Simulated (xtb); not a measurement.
# CH5NO2Si (SMILES N[SiH](O)C=O): GFN1-xTB

Aim: the vertical ionisation energy of CH5NO2Si at GFN1-xTB, from 2 runs. 

The results are computed with xtb 6.7.1.

20 further runs of the same task are left out: 20 set aside as unsound or not needed.

## 1. The system as given

CH5NO2Si has 10 atoms, charge 0, and is taken as a singlet. As SMILES, `N[SiH](O)C=O`. Geometry: relaxed at GFN2-xTB. This is one conformer, not always the lowest.

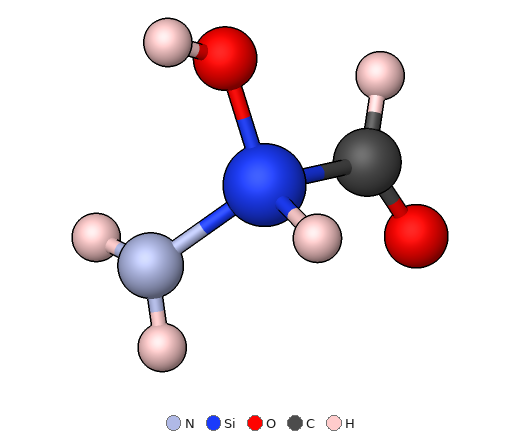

The structure, seen from a chosen angle (nitrogen light blue, silicon blue, oxygen red, carbon dark grey, hydrogen pink).

## 2. Energy and forces at GFN1-xTB

The input, coord:

```
$coord
     -2.082043552329     -0.544789144468      2.107252498831  n
      0.189539530300     -0.903553649229     -0.206981702430  si
      2.972539194036     -0.912246389402      1.083587857122  o
      0.534546828873      1.886872638178     -2.500561197150  c
     -1.142887462912      2.631613703893     -3.853567307859  o
     -3.912224406768     -0.623212778640      1.588560472144  h
     -1.854652807753      0.836695138939      3.403510134018  h
     -0.450227249192     -3.230997036101     -1.532246633630  h
      3.361879467493     -2.025824200121      2.446155982022  h
      2.383530458252      2.885422819691     -2.535691205807  h
$end
```

Run with:

```sh
$ xtb --chrg 0 --gfn 1 --grad -P 1 -- coord > run.log 2> xtb.err
```

Output:

```text
* xtb version 6.7.1
[...]
          :  # basis functions                  36          :
[...]
          :  # electrons                        30          :
[...]
          :  Hamiltonian                  GFN1-xTB          :
[...]
          :  net charge                          0          :
          :  unpaired electrons                  0          :
[...]
   *** convergence criteria satisfied after 10 iterations ***
[...]
         ::                     SUMMARY                     ::
         :::::::::::::::::::::::::::::::::::::::::::::::::::::
         :: total energy             -19.341731437027 Eh    ::
         :: gradient norm              0.037149204103 Eh/a0 ::
         :: HOMO-LUMO gap              2.595982426371 eV    ::
         ::.................................................::
         :: SCC energy               -19.501945970152 Eh    ::
         :: -> electrostatic           0.095850840737 Eh    ::
         :: repulsion energy           0.163309758004 Eh    ::
         :: dispersion energy         -0.003095224878 Eh    ::
         :: halogen bond corr.         0.000000000000 Eh    ::
         :: add. restraining           0.000000000000 Eh    ::
         :: total charge               0.000000000000 e     ::
         :::::::::::::::::::::::::::::::::::::::::::::::::::::
[...]
        15        2.0000           -0.3861342             -10.5072 (HOMO)
        16                         -0.2907336              -7.9113 (LUMO)
[...]
     #   Z sym  total        # sym  WBO       # sym  WBO       # sym  WBO
 ---------------------------------------------------------------------------
     1   7 n    3.209 --     2 si   1.305     6 h    0.915     7 h    0.909
     2  14 si   4.730 --     3 o    1.366     1 n    1.305     8 h    0.932
                             4 c    0.908
     3   8 o    2.242 --     2 si   1.366     9 h    0.828
     4   6 c    3.747 --     5 o    1.830    10 h    0.935     2 si   0.908
     5   8 o    2.002 --     4 c    1.830
     6   1 h    0.954 --     1 n    0.915
     7   1 h    0.957 --     1 n    0.909
     8   1 h    0.993 --     2 si   0.932
     9   1 h    0.867 --     3 o    0.828
    10   1 h    1.022 --     4 c    0.935
 ---------------------------------------------------------------------------
[...]
          | TOTAL ENERGY              -19.341731437027 Eh   |
          | GRADIENT NORM               0.037149204103 Eh/α |
          | HOMO-LUMO GAP               2.595982426371 eV   |
           -------------------------------------------------
[...]
```

Standard error:

```text
normal termination of xtb
```

It took 0.043 s on 1 thread of Intel Xeon Platinum 8488C (Sapphire Rapids), shared host.

## 3. The doublet cation, same level

The input, .CHRG:

```
1
```

The input, .UHF:

```
1
```

The input, struc.xyz:

```xyz
10

N     -1.10177    -0.28829     1.11511
Si     0.10030    -0.47814    -0.10953
O      1.57300    -0.48274     0.57341
C      0.28287     0.99849    -1.32324
O     -0.60479     1.39259    -2.03922
H     -2.07026    -0.32979     0.84063
H     -0.98144     0.44276     1.80106
H     -0.23825    -1.70977    -0.81083
H      1.77903    -1.07202     1.29445
H      1.26131     1.52690    -1.34183
```

Run with:

```sh
$ xtb struc.xyz --grad --gfn1 --json -P 1 | tee xtb.out
```

Output (excerpt; [...] marks lines left out):

```text
* xtb version 6.7.1
[...]
[WARNING] Please study the warnings concerning your input carefully
-1- prog_main_parseArguments: The use of '--gfn1' is discouraged, please use '--gfn 1' next time
########################################################################
[...]
          :  # basis functions                  36          :
[...]
          :  # electrons                        29          :
[...]
          :  Hamiltonian                  GFN1-xTB          :
[...]
          :  net charge                          1          :
          :  unpaired electrons                  1          :
[...]
   *** convergence criteria satisfied after 14 iterations ***
[...]
         ::                     SUMMARY                     ::
         :::::::::::::::::::::::::::::::::::::::::::::::::::::
         :: total energy             -18.834584201527 Eh    ::
         :: gradient norm              0.101130945648 Eh/a0 ::
         :: HOMO-LUMO gap              2.232705258885 eV    ::
         ::.................................................::
         :: SCC energy               -18.994798734656 Eh    ::
         :: -> electrostatic           0.162023537391 Eh    ::
         :: repulsion energy           0.163309758008 Eh    ::
         :: dispersion energy         -0.003095224878 Eh    ::
         :: halogen bond corr.         0.000000000000 Eh    ::
         :: add. restraining           0.000000000000 Eh    ::
         :: total charge               1.000000000000 e     ::
         :::::::::::::::::::::::::::::::::::::::::::::::::::::
[...]
        15        1.0000           -0.6259865             -17.0340 (HOMO)
        16                         -0.5439361             -14.8013 (LUMO)
[...]
          | TOTAL ENERGY              -18.834584201527 Eh   |
          | GRADIENT NORM               0.101130945648 Eh/α |
          | HOMO-LUMO GAP               2.232705258885 eV   |
           -------------------------------------------------
[...]
```

Standard error:

```text
normal termination of xtb
```

It took 0.055 s on 1 thread of Intel Xeon Platinum 8488C (Sapphire Rapids), shared host.

## 4. Summary of results

Level: GFN1-xTB.

| quantity | value |
| --- | --- |
| singlet CH5NO2Si: total energy | -19.34173 Eh |
| singlet CH5NO2Si: dipole moment | 4.69 D |
| singlet CH5NO2Si: HOMO energy | -10.51 eV |
| singlet CH5NO2Si: LUMO energy | -7.91 eV |
| singlet CH5NO2Si: HOMO–LUMO gap | 2.60 eV |
| singlet CH5NO2Si: dispersion energy | -8.13 kJ/mol |
| singlet CH5NO2Si: largest force on an atom | 1.098 eV/Å |
| doublet cation: total energy | -18.83458 Eh |
| doublet cation: HOMO energy (partly filled) | -17.03 eV |
| doublet cation: LUMO energy | -14.80 eV |
| doublet cation: dispersion energy | -8.13 kJ/mol |
| doublet cation: largest force on an atom | 3.551 eV/Å |
| vertical ionisation energy (to the doublet cation) | 13.800 eV |

The vertical ionisation energy comes to 13.80 eV (318 kcal/mol). The largest force (singlet CH5NO2Si) is 1.10 eV/Å: the shape isn't a stationary point for this species at this level. xTB total energies overstate such differences by several eV unless an empirical shift is taken off; none is applied here.
